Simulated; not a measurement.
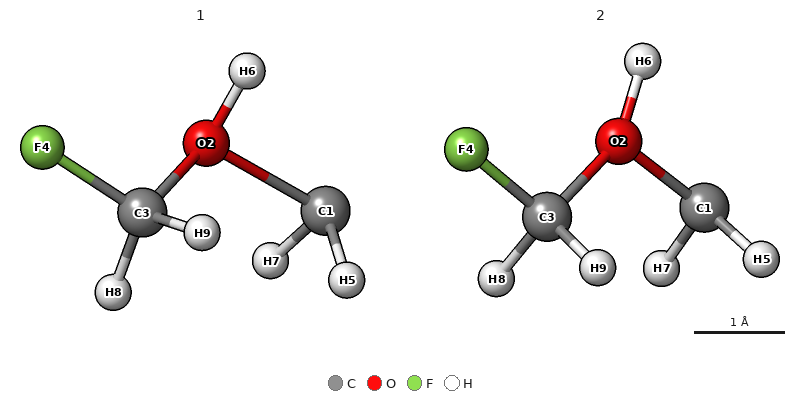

Two geometries of C₂H₅FO, drawn at one scale. One is the start of a relaxation, the other its converged end. Style: ball-and-stick. Shown from a free direction.

These are results of RKS PBE/6-31G, not measurements. Settings: no spin polarisation; force threshold 0.02 eV/Å; at most 50 steps.

Which of the two is the end point?

Structure 1 is the relaxed one. The run was meant to prepare an end point of a later path (hydrogen shift) calculation, from a guessed geometry; whether the relaxed structure still is that end point isn't judged here. The largest move after the best rigid fit is that of H6, 0.49 Å. By element the largest moves are H 0.49 Å, C 0.35 Å, F 0.28 Å, O 0.23 Å. Some distances before and after: C1–O2 1.420 → 1.738 Å, C3–F4 1.331 → 1.423 Å, O2–C3 1.405 → 1.471 Å, C1–H5 1.077 → 1.134 Å. Bond angles that change, for instance: C3–O2–H6 151.9° → 115.2°, O2–C1–H7 111.6° → 96.3°, O2–C1–H5 111.7° → 97.6°. Over 14 accepted moves (16 points after the start) the energy falls by 1.421 eV. Largest force component: 4.5 eV/Å at the start, 0.0072 eV/Å at the end. The line search rejected the trial steps at points 6, 13 of the run, counted from 0. The run took 16 s on 1 thread of AMD EPYC 9R45 96-Core Processor (Zen 5), with other jobs on the host, peak memory 0.14 GiB.
